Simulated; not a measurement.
System: Sr(100).

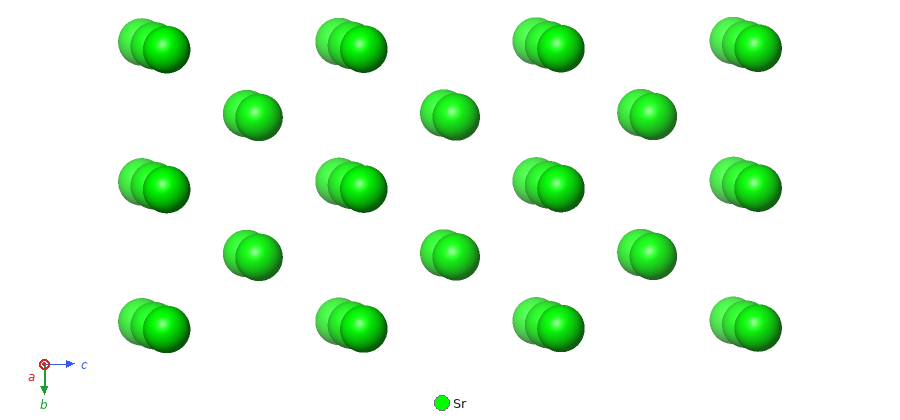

The structure (strontium green). 2×2×1 cells are drawn. Some periodic images of atoms are drawn too.

The cell holds 7 atoms: 7 Sr. Its edges and angles: a = 4.299 Å, b = 4.299 Å, c = 36.240 Å, α = 90.0°, β = 90.0°, γ = 90.0°. Vacuum lies along c.

```
Sr
1.0
     4.29921    0.00000    0.00000
     0.00000    4.29921    0.00000
     0.00000    0.00000   36.24000
Sr
7
Direct
  0.00000 0.00000 0.24834
  0.50000 0.50000 0.33223
  0.00000 0.00000 0.41611
  0.50000 0.50000 0.50000
  0.00000 0.00000 0.58389
  0.50000 0.50000 0.66777
  0.00000 0.00000 0.75166
```

Level of theory: plane-wave DFT, PBE, built-in PAW. Run with metal Sr, face 100, setting cutoff 200 eV.

Running mean over 3.04 Å of the planar mean; the ramp of the sawtooth is left out.

Give the electron's electrostatic potential energy less the Fermi level against z at this level of theory.

In the vacuum the potential turns flat, and its height over the Fermi level, 2.55 eV, is the work function of the face beside that plateau.

The electron's electrostatic potential energy less the Fermi level by z:

```
z (Å)  electron's electrostatic potential energy less the Fermi level (eV)
  5.0                                                                 2.50
  7.5                                                                -1.21
 10.0                                                                -4.04
 12.5                                                                -3.92
 15.0                                                                -3.95
 17.5                                                                -3.95
 20.0                                                                -3.95
 22.5                                                                -3.95
 25.0                                                                -3.91
 27.5                                                                -4.09
 30.0                                                                 2.09
 32.5                                                                 2.55
```

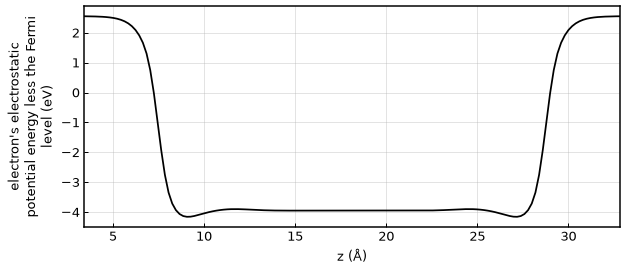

Electron's electrostatic potential energy less the Fermi level, plotted against z.

Wall times in the study that this comes from, which may hold more runs than are used here (SCF, PBE, Sr, 7 atoms), all on 2 threads of Arm Neoverse N1, shared host:

| k-mesh | cutoff | runs | wall time |
| --- | --- | --- | --- |
| 10×10×1 | 200 eV | 1 | 31 s |
| 10×10×1 | 300 eV | 1 | 64 s |
| 10×10×1 | 420 eV | 5 | 86 s to 2.7 min each |
| 10×10×1 | 600 eV | 1 | 3.5 min |
| 2×2×1 | 420 eV | 1 | 17 s |
| 3×3×1 | 420 eV | 1 | 28 s |
| 7×7×1 | 420 eV | 1 | 71 s |
| 15×15×1 | 420 eV | 1 | 3.7 min |

[Logs are printed without paths, hosts, clocks, repeated set-up lines and the standing remarks that a program may print on its own settings, such as how far it seeks lower states.]

[Hosts, paths, dates, database ids (printed as entryN), source tags and the programs' standing remarks are cut or masked in the printed files.]

[Maps of the electrostatic potential energy from the program leave out the sawtooth potential of an applied field or a dipole correction, so their vacuum need not be flat; planar profiles and work functions include it.]
